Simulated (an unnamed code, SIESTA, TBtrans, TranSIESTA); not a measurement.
# Transport through Cu(111) with the stacking steps - + -, part 2 of 4

A study of how the conductance of Cu(111) with the stacking steps - + - changes with the level of theory. The current runs along the third cell vector; the first and last atoms are layers of the leads.

SIESTA 5.4.2, TranSIESTA 5.4.2, TBtrans 5.4.2 and the unnamed code; PBE, numerical atomic orbitals (DZP), PseudoDojo norm-conserving files converted to PSML; other levels are named step by step (the session's first sound run).

So far. Step 2 (The electrode): SIESTA lists orbital radii in bohr. The longest on the lead's atoms, 6.29 bohr, is 3.33 Å, so two such orbitals overlap up to 6.66 Å; the nearest atoms of layers two apart are 8.54 Å apart. The projectors of the pseudopotentials let the Hamiltonian reach a little farther than the overlap. Step 3 (Self-consistent junction, 0 V, case PBE, DZP): The open region is not held to a fixed charge; it ends 0.0020 electron under neutrality, which is small.

In doubt: a PseudoDojo file used here is known to give poor structures and forces (step 4), which bears on pressures, cells, forces and phonons.

### Step 4. Transmission at zero bias, case PBE, DZP

This step: PBE, numerical atomic orbitals (DZP), PseudoDojo norm-conserving files converted to PSML; open system by non-equilibrium Green functions (TBtrans 5.4.2).

With the Hamiltonian fixed, the transmission follows on an energy grid along the real axis; no further self-consistency is needed.

Input file TBT.fdf:

```
TS.Voltage 0 eV
%block TBT.k
  20 0 0 0.0
  0 20 0 0.0
  0 0 1 0.0
%endblock TBT.k
%block TBT.Contour.line
  from -1.02 eV to 1.02 eV
  delta 0.04 eV
  method mid-rule
%endblock TBT.Contour.line
TBT.T.Bulk true
TBT.DOS.Gf true
TBT.T.Eig 0
TBT.Elecs.Eta 0.0001 eV
%include DEV.fdf
```

Command:

```
$ OMP_NUM_THREADS=1 mpirun -n 4 tbtrans TBT.fdf > dzp.tbt0.out
```

Numbers of over 12 decimals in the logs are rounded to 6 here.

The log of the run:

```text
[set-up: chosen lines alone; mixer, timer, moment and ruler lines and repeats of a warning are left out throughout]
                           *  WELCOME TO TBtrans  *
reinit: Reading from file TBT.fdf
reinit: System Label: DEV
tbt: Number of transport k-points = 202
tbt: Electronic temperature (reference)             =  300.0000 K
tbt: No applied bias
tbt:           >> Electrodes <<
tbt: >> Left
tbt:   Chemical shift                               =    0.000000 eV
tbt:   Electronic temperature                       =  300.000000 K
tbt:   Electrode self-energy imaginary Eta          =  0.1000E-03 eV
tbt: >> Right
tbt:   Chemical shift                               =    0.000000 eV
tbt:   Electronic temperature                       =  300.000000 K
tbt:   Electrode self-energy imaginary Eta          =  0.1000E-03 eV
ts:              >> TBtrans contour <<
 Left principal cell is perfect!
 Right principal cell is perfect!
Region (10): [A]-device
  [ 4 -- 13 ]
  [ 1 -- 3 ]
  [ 4 -- 6 ]
  [ 14 -- 16 ]
  [ 11 -- 13 ]
Region (5): [TRI] device region
tbt: Estimated file size of DEV.TBT.nc: 12.076 MB
[...]
Currents (ensure entire Fermi function window):
Left -> Right, V [V] / I [A]:  0.00000     V /  0.00000     A
Left -> Right, V [V] / P [W]:  0.00000     V /  0.00000     W
```

Numbers from this step:

```
transmission at the Fermi level : 0.7765
open channels of the lead       : 0.8022
conductance                     : 0.7737 G₀
conductance per area            : 1.04e15 S/m²
```

One spin. Table of transmission by energy, zero at the Fermi level:

| energy (eV) | transmission |
| --- | --- |
| -1.000 | 0.552 |
| -0.920 | 0.553 |
| -0.800 | 0.658 |
| -0.720 | 0.657 |
| -0.600 | 0.659 |
| -0.520 | 0.657 |
| -0.400 | 0.659 |
| -0.320 | 0.661 |
| -0.200 | 0.734 |
| -0.120 | 0.762 |
| 0.000 | 0.776 |
| 0.120 | 0.773 |
| 0.200 | 0.761 |
| 0.320 | 0.765 |
| 0.400 | 0.768 |
| 0.480 | 0.779 |
| 0.600 | 0.848 |
| 0.720 | 0.843 |
| 0.800 | 0.844 |
| 0.880 | 0.844 |
| 1.000 | 0.829 |

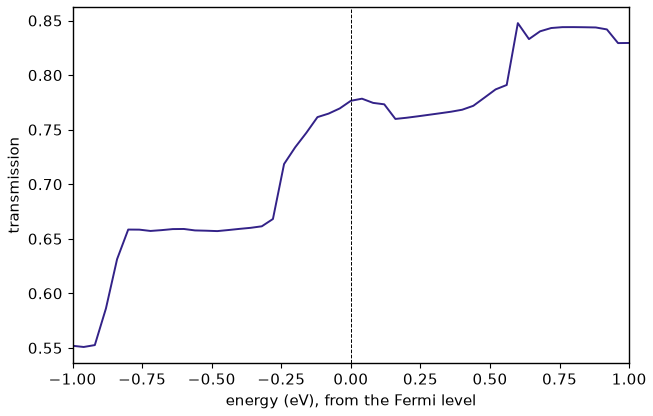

Transmission against energy.

At the mean Fermi level; k in fractions of b1, b2. Transmission by k, the first 40 of 202 rows:

| k1 | k2 | weight | t |
| --- | --- | --- | --- |
| -0.45 | 1.74e-17 | 0.005 | 0.9924 |
| -0.4 | 3.68e-18 | 0.005 | 0.9996 |
| -0.35 | -1.00e-17 | 0.005 | 0.9999 |
| -0.3 | 1.25e-17 | 0.005 | 0.9999 |
| -0.25 | 1.56e-17 | 0.005 | 0.9999 |
| -0.2 | 1.84e-18 | 0.005 | 0.9999 |
| -0.15 | 6.27e-18 | 0.005 | 0.9996 |
| -0.1 | 9.21e-19 | 0.005 | 0.9941 |
| -0.05 | 4.61e-19 | 0.005 | 3.19e-11 |
| 0 | 0 | 0.0025 | 5.03e-12 |
| 0.5 | -3.11e-17 | 0.0025 | 1.38e-4 |
| -0.45 | 0.05 | 0.005 | 0.9472 |
| -0.4 | 0.05 | 0.005 | 0.9997 |
| -0.35 | 0.05 | 0.005 | 0.9999 |
| -0.3 | 0.05 | 0.005 | 0.9998 |
| -0.25 | 0.05 | 0.005 | 0.9999 |
| -0.2 | 0.05 | 0.005 | 0.9999 |
| -0.15 | 0.05 | 0.005 | 0.9998 |
| -0.1 | 0.05 | 0.005 | 0.9992 |
| -0.05 | 0.05 | 0.005 | 8.89e-8 |
| 0 | 0.05 | 0.005 | 3.19e-11 |
| 0.05 | 0.05 | 0.005 | 3.19e-11 |
| 0.1 | 0.05 | 0.005 | 8.87e-8 |
| 0.15 | 0.05 | 0.005 | 0.9992 |
| 0.2 | 0.05 | 0.005 | 0.9998 |
| 0.25 | 0.05 | 0.005 | 0.9999 |
| 0.3 | 0.05 | 0.005 | 0.9999 |
| 0.35 | 0.05 | 0.005 | 0.9999 |
| 0.4 | 0.05 | 0.005 | 0.9999 |
| 0.45 | 0.05 | 0.005 | 0.9997 |
| 0.5 | 0.05 | 0.005 | 0.9496 |
| -0.45 | 0.1 | 0.005 | 0.004231 |
| -0.4 | 0.1 | 0.005 | 0.9481 |
| -0.35 | 0.1 | 0.005 | 0.9999 |
| -0.3 | 0.1 | 0.005 | 0.9998 |
| -0.25 | 0.1 | 0.005 | 0.9996 |
| -0.2 | 0.1 | 0.005 | 0.9998 |
| -0.15 | 0.1 | 0.005 | 0.9999 |
| -0.1 | 0.1 | 0.005 | 0.9997 |
| -0.05 | 0.1 | 0.005 | 0.9992 |

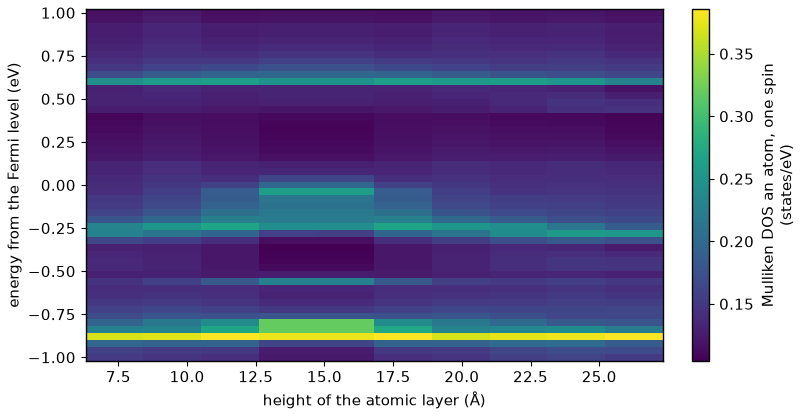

Mulliken DOS an atom, one spin over height of the atomic layer and energy from the Fermi level.

One spin. Table of open channels of the lead by energy, zero at the Fermi level:

| energy (eV) | open channels of the lead |
| --- | --- |
| -1.000 | 0.617 |
| -0.920 | 0.652 |
| -0.800 | 0.682 |
| -0.720 | 0.712 |
| -0.600 | 0.712 |
| -0.520 | 0.697 |
| -0.400 | 0.727 |
| -0.320 | 0.757 |
| -0.200 | 0.802 |
| -0.120 | 0.802 |
| 0.000 | 0.802 |
| 0.120 | 0.802 |
| 0.200 | 0.787 |
| 0.320 | 0.787 |
| 0.400 | 0.787 |
| 0.480 | 0.817 |
| 0.600 | 0.877 |
| 0.720 | 0.847 |
| 0.800 | 0.847 |
| 0.880 | 0.847 |
| 1.000 | 0.832 |

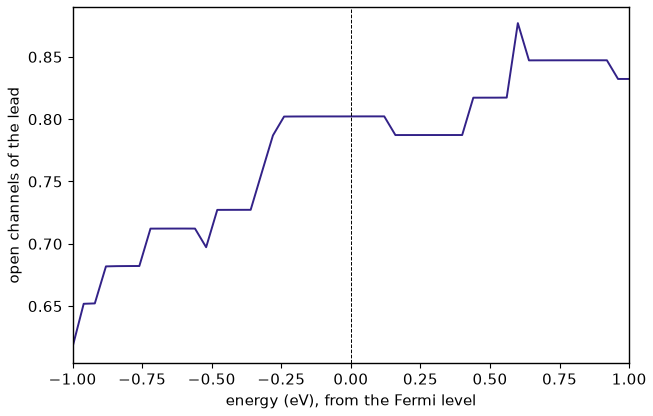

Open channels of the lead against energy.

One spin; device region. Table of density of states, device by energy, zero at the Fermi level; read off at these points:

| energy (eV) | density of states, device (states/eV) |
| --- | --- |
| -1.000 | 1.45 |
| -0.880 | 3.81 |
| -0.760 | 1.73 |
| -0.640 | 1.43 |
| -0.560 | 1.73 |
| -0.520 | 1.29 |
| -0.400 | 1.27 |
| -0.280 | 2.11 |
| -0.240 | 2.40 |
| -0.160 | 1.85 |
| -0.040 | 1.78 |
| 0.000 | 1.58 |
| 0.040 | 1.46 |
| 0.160 | 1.23 |
| 0.280 | 1.15 |
| 0.400 | 1.11 |
| 0.520 | 1.33 |
| 0.600 | 2.51 |
| 0.640 | 1.83 |
| 0.760 | 1.42 |
| 0.880 | 1.29 |
| 1.000 | 1.18 |

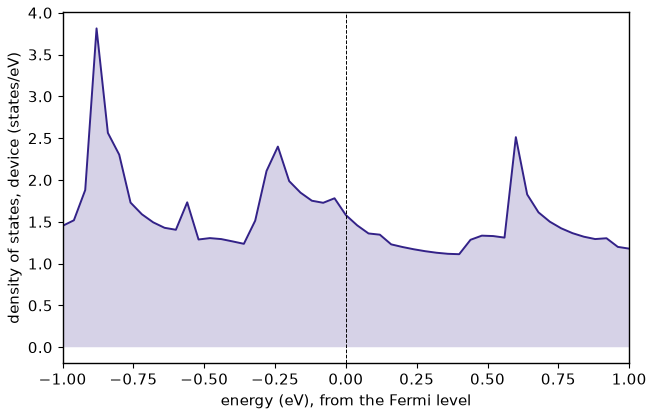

Density of states, device against energy.

The conductance is 0.774 G0. By hand: With G0 = 2e²/h = 77.48 µS, G = 0.774 × 77.48 µS = 59.9 µS, a resistance of 16.7 kΩ a cell. Per area that is a resistance of 9.6e-4 Ω µm², or 0.0339 fΩ m² once the contact resistance of the lead's 0.8022 channels (thermal mean) is taken off.

### Step 5. The same cell by plane waves

This step: PBE, plane waves with PAW; transmission by layers (unnamed code).

Plane waves have no basis tied to the atoms, so this run checks the orbital bases from outside. It uses PAW potentials and a periodic cell whose end atoms stand for the leads. Level: PBE, plane waves with PAW; transmission by layers.

Input file input.yaml:

```yaml
crystal:
  lattice:
    - [2.5738686835, 0.0, 0.0]
    - [1.2869343418, 2.2290356659, 0.0]
    - [0.0, 0.0, 33.6248796776]
  atoms:
    - { symbol: Cu, position: [0.0, 0.0, 0.03125] }
    - { symbol: Cu, position: [0.333333333, 0.333333333, 0.09375] }
    - { symbol: Cu, position: [0.666666667, 0.666666667, 0.15625] }
    - { symbol: Cu, position: [0.0, 0.0, 0.21875] }
    - { symbol: Cu, position: [0.333333333, 0.333333333, 0.28125] }
    - { symbol: Cu, position: [0.666666667, 0.666666667, 0.34375] }
    - { symbol: Cu, position: [0.333333333, 0.333333333, 0.40625] }
    - { symbol: Cu, position: [0.666666667, 0.666666667, 0.46875] }
    - { symbol: Cu, position: [0.333333333, 0.333333333, 0.53125] }
    - { symbol: Cu, position: [0.666666667, 0.666666667, 0.59375] }
    - { symbol: Cu, position: [0.0, 0.0, 0.65625] }
    - { symbol: Cu, position: [0.333333333, 0.333333333, 0.71875] }
    - { symbol: Cu, position: [0.666666667, 0.666666667, 0.78125] }
    - { symbol: Cu, position: [0.0, 0.0, 0.84375] }
    - { symbol: Cu, position: [0.333333333, 0.333333333, 0.90625] }
    - { symbol: Cu, position: [0.666666667, 0.666666667, 0.96875] }
kpoints:
  mp_grid: { grid: [10, 10, 1] }
hamiltonian:
  xc: pbe
scf:
  occupations: { method: fermi_dirac, width: 0.05 }
output:
  transmission: { leads: [[0, 3]], e_range: [-1.0, 1.0], de: 0.04, kmesh: [20, 20] }
  write_potential: true
  write_density: true
  volumetric_format: npy
```

Command:

```
$ dft run input.yaml --threads 4 --pin off --max-ram 7168MiB --backend cpu --events-out ev --progress --plain --runs-dir out
```

The log of the run:

```text
Engine: dft, aarch64-unknown-linux-gnu
Pseudopotentials: kind: paw
Pseudopotential: Cu, paw, valence charge 19, recommended cutoff 420 eV (normal), Cu.paw
Functional definition: PBE
  parameter kappa = 0.804
  parameter beta = 0.066725
  exchange = pbe_x(kappa = kappa, mu = beta*pi^2/3)
  correlation = pbe_c(beta = beta)
Crystal: 16 atoms, lattice volume = 192.914 Å³
Basis set: ecut = 420 eV, 3875 PW (Γ)
Bands: 183, of which v1, the nominal top of the filled ones, is band 152 counted from 1 (151 counted from 0)
Symmetry: 12 space group operations
Space group: P-3m1 (ITA 164), of the structure as read, at distance tolerance 5.8e-5 Å
k-points: 14 of 100
Non-local potential: Cu, projectors of the file, l = 0: 3, l = 1: 2, l = 2: 3, l = 3: 1
PAW form: soft (Blöchl's): semilocal exchange-correlation on the pseudo side does not see the compensation charge
PAW one-centre angular grid: Cu, 590 points (default); XC on 64 Gauss nodes
Initial density: superposition of atomic densities (neutral atoms: chi_scale 0, normalization atom), corrected by the library's trained network
Initial wavefunctions: pseudopotential atomic-orbital guess
Functional: x = pbe(κ = 0.804, μ = 0.219515), c = pbe(β = 0.066725)
SCF iter   1: F=—  HF=-106002.708439 eV  |F-HF|=—  |Δ(HF+E_count)|=         —  Δρ=2.03e-3  dr2=1.25e-1  ethr=1.77e-3  ⟨swp⟩=4.9  Hψ=7786  notcnv=0  defer=154
preconditioner: auto → Kerker (q_TF=auto, 2.943 Å⁻¹)  [metal: Δε(μ)=0.067 eV  Ē_g=10.466 eV  σ=0.050 eV  W_gap=0.31  n_scr=84 (ndim 8)  ℏωp=35.5 eV  f_vac=0.000  D(μ)=4.26/eV (n_scr^D=20)]
SCF iter   2: F=—  HF=-106002.708948 eV  |F-HF|=—  |Δ(HF+E_count)|=   5.09e-4  Δρ=9.36e-4  dr2=5.18e-2  ethr=4.11e-5  ⟨swp⟩=1.4  Hψ=2974  notcnv=0  defer=238
SCF iter   3: F=—  HF=-106002.708886 eV  |F-HF|=—  |Δ(HF+E_count)|=   6.24e-5  Δρ=6.92e-4  dr2=1.51e-2  ethr=1.70e-5  ⟨swp⟩=1.0  Hψ=2267  notcnv=0  defer=238
SCF iter   4: F=—  HF=-106002.708727 eV  |F-HF|=—  |Δ(HF+E_count)|=   1.59e-4  Δρ=1.77e-4  dr2=4.55e-4  ethr=4.97e-6  ⟨swp⟩=1.0  Hψ=2267  notcnv=0  defer=238
SCF iter   5: F=—  HF=-106002.708746 eV  |F-HF|=—  |Δ(HF+E_count)|=   1.85e-5  Δρ=5.76e-5  dr2=1.27e-4  ethr=1.50e-7  ⟨swp⟩=1.2  Hψ=2493  notcnv=0  defer=238
SCF iter   6: F=—  HF=-106002.708715 eV  |F-HF|=—  |Δ(HF+E_count)|=   3.07e-5  Δρ=1.85e-5  dr2=6.78e-6  ethr=4.18e-8  ⟨swp⟩=1.1  Hψ=2272  notcnv=0  defer=238
SCF iter   7: F=—  HF=-106002.708483 eV  |F-HF|=—  |Δ(HF+E_count)|=   2.32e-4  Δρ=1.37e-5  dr2=2.69e-6  ethr=2.23e-9  ⟨swp⟩=1.9  Hψ=3100  notcnv=0  defer=238
SCF iter   8: F=—  HF=-106002.708483 eV  |F-HF|=—  |Δ(HF+E_count)|=   4.47e-8  Δρ=7.15e-6  dr2=6.16e-7  ethr=8.84e-10  ⟨swp⟩=1.6  Hψ=2381  notcnv=0  defer=238
SCF iter   9: F=-106002.708483 eV  HF=-106002.708483 eV  |F-HF|=1.49e-8  |Δ(HF+E_count)|=   9.94e-9  Δρ=1.22e-6  dr2=1.61e-8  ethr=3.29e-11  ⟨swp⟩=7.5  Hψ=9513  notcnv=0
SCF 1 converged in 9 iterations: F = -106002.708483 eV  dr2 = 1.61e-8
  greatest PAW one-centre occupation: 1.000 electrons in one spin orbital (limit 2), on the Cu atom at site 7 (counted from 0), in its partial waves of l = 0
transmission: 194 of 1936 steps passed
transmission: 388 of 1936 steps passed
[...]
transmission: 1936 of 1936 steps passed
SCF converged after 9 iterations
Free energy (F): -106002.708483 eV
Harris-Foulkes:  -106002.708483 eV  (|F-HF|=1.49e-8)
Internal energy: -106002.670322 eV  (E = F + TS)
E sigma→0 (E₀):  -106002.689403 eV
Entropy (-TS):   -0.038161 eV (-2.385 meV/atom)
Fermi energy:    16.305336 eV
--- Per-component energies (eV) ---
  E_band       = -5865.028324
  E_kinetic    = 4795.212236
  E_local      = -65417.468621  (includes V_loc(G=0)·N_el)
  E_nonlocal   = 6241.195408
  E_hartree    = 28799.449495
  E_xc         = -1430.439210
  E_vxc        = -1845.774570  (∫ρ·V_xc dr)
  E_paw        = -26610.130593  (= ΣΔE_a)
  E_vpaw       = -7237.097117  (= ΣTr[D̂ρ^β])
  E_aug_tail   = 0.003960  (compensation charges beyond the density's cutoff)
  E_ewald      = -52380.492996
  E_smearing   = -0.038161  (= −TS)
  E_closure    = -0.000000  (closes the sum)
  Σ components = -106002.708483   (vs F -106002.708483, Δ=0.00e0)
--- Band table (eV; the first three rows and the last of 14) ---
  k-point 0: bands = [... 148 lower, 14.6048, 14.6106, 14.6106, 14.6808, 14.6808, 14.7082, 14.7082, 14.7136, ... 27 higher]
  k-point 1: bands = [... 148 lower, 14.5705, 14.6154, 14.6595, 14.6764, 14.7265, 14.7440, 14.7951, 15.0576, ... 27 higher]
  k-point 2: bands = [... 148 lower, 14.6445, 14.7292, 14.7397, 14.7715, 14.8816, 15.0359, 15.3587, 15.8862, ... 27 higher]
  k-point 13: bands = [... 148 lower, 18.1871, 18.6610, 18.6687, 19.3550, 19.3616, 20.1087, 20.1463, 20.4735, ... 27 higher]
--- Transmission ---
  basis      : 55 plane waves across, 44 finite elements along
  points     : 44, standing for a mesh of 20 x 20
  energies   : 51 from -1.000000 to 1.000000 eV about the Fermi level, 0.040000 eV apart; the leads are filled to 0.000000 eV, and channels, transmission and decay are at 0.000000 eV
  crystal 0  : Cu3, at the sites [0, 3], period 6.3047 Å, over 29.42 Å; its Hamiltonian steps by up to 13.6 meV
    offset         : up to 0.0000 Å between an atom of the period and one for which it stands
    channels       : 8.025000e-1 a spin
    conductance    : none, the energies end too early or step too widely for 300 K: set another output.transmission.e_range or a lower de, or, where they end at an eighth of basis.ecutwfc, a higher one
    slowest decay  : 0.0567 /Å at (0.1000, 0.0500)
  junction   : crystal 0 to crystal 0, -1.40 to 25.92 Å
    transmission   : 7.760291e-1 a spin
    conductance    : none, the energies end too early or step too widely for 300 K: set another output.transmission.e_range or a lower de, or, where they end at an eighth of basis.ecutwfc, a higher one
```

The job ended after 45 s (4 threads; peak memory 1.1 GiB).

In the SCF lines HF is the Harris–Foulkes energy and dr2 the Hartree energy of the density residual, in eV; the loop may stop once dr2 is under the threshold and the program's other checks hold. Hψ counts applications of the Hamiltonian.

Numbers from this step:

```
free energy                     : -106002.7085 eV
transmission at the Fermi level : 0.7760
```

One spin. Transmission against energy, zero at the Fermi level:

| energy (eV) | transmission |
| --- | --- |
| -1.000 | 0.552 |
| -0.920 | 0.552 |
| -0.800 | 0.637 |
| -0.720 | 0.656 |
| -0.600 | 0.659 |
| -0.520 | 0.658 |
| -0.400 | 0.659 |
| -0.320 | 0.662 |
| -0.200 | 0.735 |
| -0.120 | 0.763 |
| 0.000 | 0.776 |
| 0.120 | 0.772 |
| 0.200 | 0.761 |
| 0.320 | 0.766 |
| 0.400 | 0.770 |
| 0.480 | 0.784 |
| 0.600 | 0.863 |
| 0.720 | 0.845 |
| 0.800 | 0.845 |
| 0.880 | 0.845 |
| 1.000 | 0.800 |

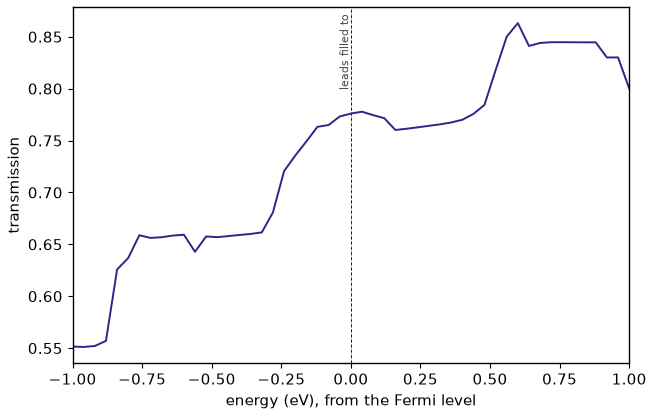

Transmission against energy.

One spin. Table of open channels of the lead by energy, zero at the Fermi level:

| energy (eV) | open channels of the lead |
| --- | --- |
| -1.000 | 0.618 |
| -0.880 | 0.652 |
| -0.760 | 0.682 |
| -0.640 | 0.713 |
| -0.520 | 0.698 |
| -0.400 | 0.728 |
| -0.280 | 0.802 |
| -0.160 | 0.802 |
| -0.040 | 0.802 |
| 0.000 | 0.802 |
| 0.040 | 0.802 |
| 0.160 | 0.787 |
| 0.280 | 0.787 |
| 0.400 | 0.818 |
| 0.520 | 0.877 |
| 0.640 | 0.848 |
| 0.760 | 0.848 |
| 0.880 | 0.848 |
| 1.000 | 0.802 |

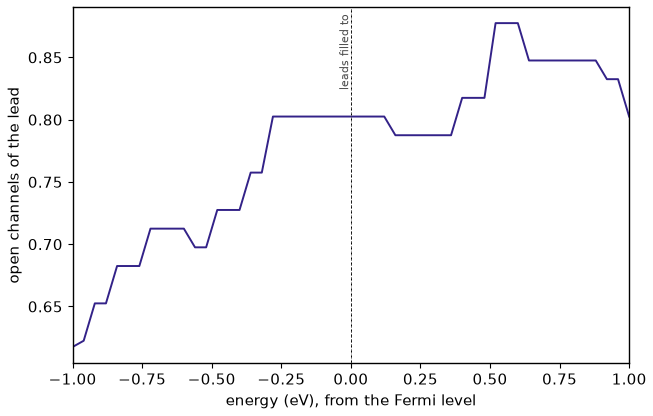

Open channels of the lead against energy.

The transmission at the Fermi level is 0.776.

The transmission at the Fermi level comes to 0.776.

[end of part 2 of 4]

[Logs are printed without paths, hosts, clocks, repeated set-up lines and the standing remarks that a program may print on its own settings, such as how far it seeks lower states.]

[Hosts, paths, dates, database ids (printed as entryN), source tags and the programs' standing remarks are cut or masked in the printed files.]

[The hand estimate by Mott's formula is printed only where it lies within 25 % of the full integral.]
